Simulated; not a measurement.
```xyz
7
charge 0, multiplicity 2
B    -0.2196    0.1919   -0.6996
C     1.0621    0.2616   -1.2389
S    -0.0525   -0.2981    1.1845
H    -1.3463    0.3432   -1.0580
H    -0.9433   -1.2974    1.3827
H    -0.8443    0.5675    1.8590
H     2.1261    0.2399   -1.3750
```

What structure does this define?

It has 7 atoms: 1 carbon, 4 hydrogen, 1 boron and 1 sulfur (CH₄BS). The point group is Cs. It is an open-shell species. Coordination, clear cases only: 1 B trigonal planar; 1 S trigonal pyramidal.

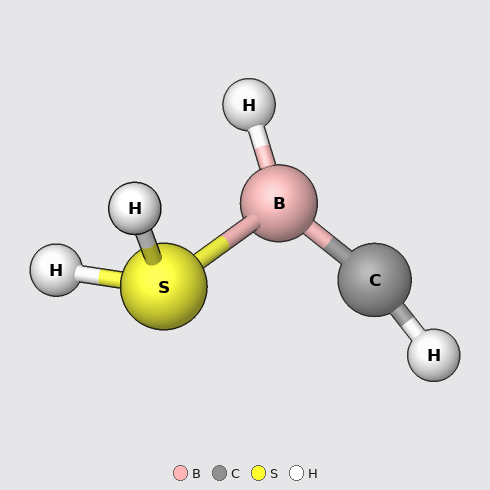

Figure made from data computed with an electronic-structure code.

Run time: the wB97M-V/def2-TZVPP run behind this (7 atoms in its input) took 11 s on 2 threads of Arm Neoverse V2. The host was shared with other jobs. The program was a development build.
